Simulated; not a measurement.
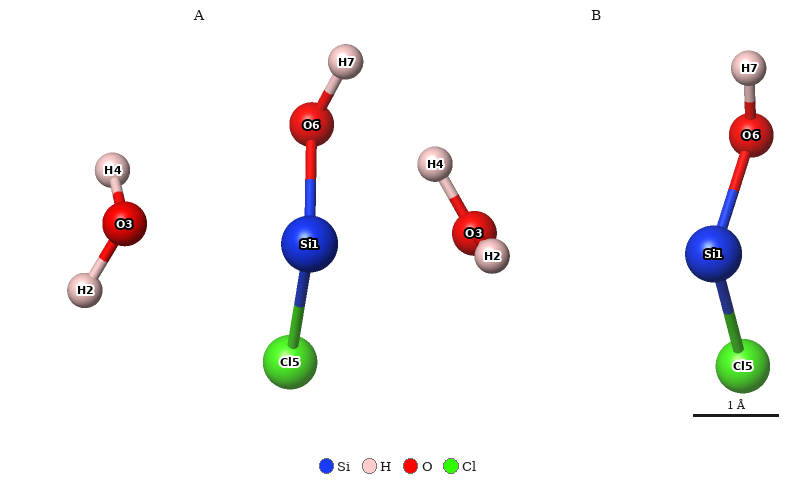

Two geometries of SiH₃O₂Cl, drawn at one scale. One is the start of a relaxation, the other its converged end. A ball-and-stick model, seen from a free direction.

Theory: RHF/def2-SVP. (no spin polarisation; force threshold 0.03 eV/Å; at most 50 steps)

Q: Which of the two is the end point?

A: Structure A is the relaxed one. The run was meant to prepare an end point of a later path (reaction) calculation, from a guessed geometry; whether the relaxed structure still is that end point isn't judged here. The atom that moves furthest after the best rigid fit is H4 (0.91 Å). Largest moves by element: H 0.91 Å, O 0.79 Å, Cl 0.68 Å, Si 0.24 Å. Among the contacts that change: Si1–O3 2.873 → 2.205 Å, Si1–Cl5 2.092 → 2.152 Å, Si1–O6 1.647 → 1.674 Å, H2–O3 0.969 → 0.950 Å. Among the angles between lasting bonds that change: Si1–O6–H7 117.9° → 115.7°. Over 25 accepted moves (28 points after the start) the energy falls by 8.25 kcal/mol. Largest force component: 1.1 eV/Å at the start, 0.014 eV/Å at the end. The line search rejected the trial steps at points 3, 7, 14 of the run, counted from 0. The forces were under the threshold at step 25 (counted from 0), but the run went on from there.

Limits of the set-up: the start holds two separate molecules, 2.7 Å apart at their closest, whose relative position is a soft coordinate and is computed without a dispersion correction; Hartree-Fock leaves out electron correlation.

Run time: the run behind this (7 atoms in its input) took 38 s of wall time on one thread of Arm Neoverse V1, with a peak memory of 0.12 GiB. The command was `dft run input.yaml --threads 1 --pin off --max-ram 2048MiB --backend cpu --events-out ev --progress --plain --runs-dir out`. The host was shared, so the time is rough. The program was a development build.
